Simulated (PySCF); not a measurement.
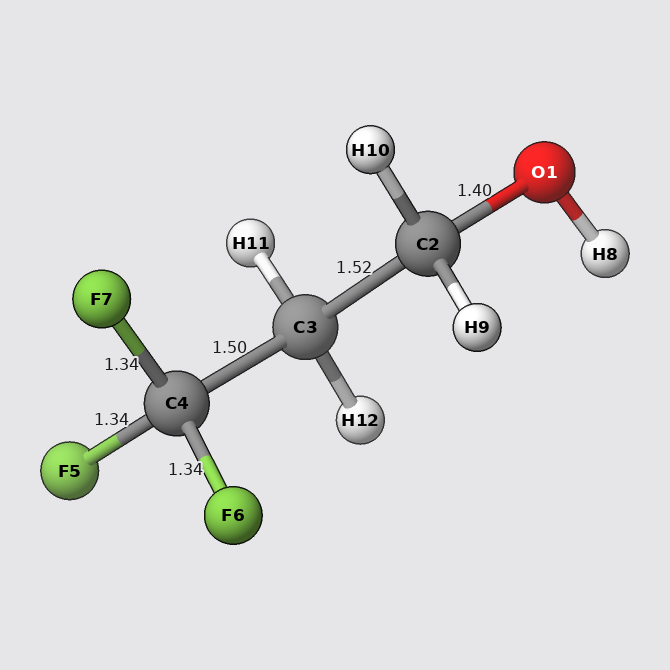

Bond lengths are marked in Å; every bond is drawn as one stick. Computed geometry: PBE0-D3(BJ)/def2-SVP optimisation. No frequency run is at hand to confirm it as a minimum.

**Assign a bond order to each marked bond.**

O1–C2 single; C2–C3 single; C3–C4 single; C4–F5 single; C4–F6 single; C4–F7 single.

**Write the SMILES.**

OCCC(F)(F)F

Time and hardware: the PBE0-D3(BJ)/def2-SVP geometry optimisation behind this (12 atoms in its input) took 37 s of wall time on one thread (processor not recorded).
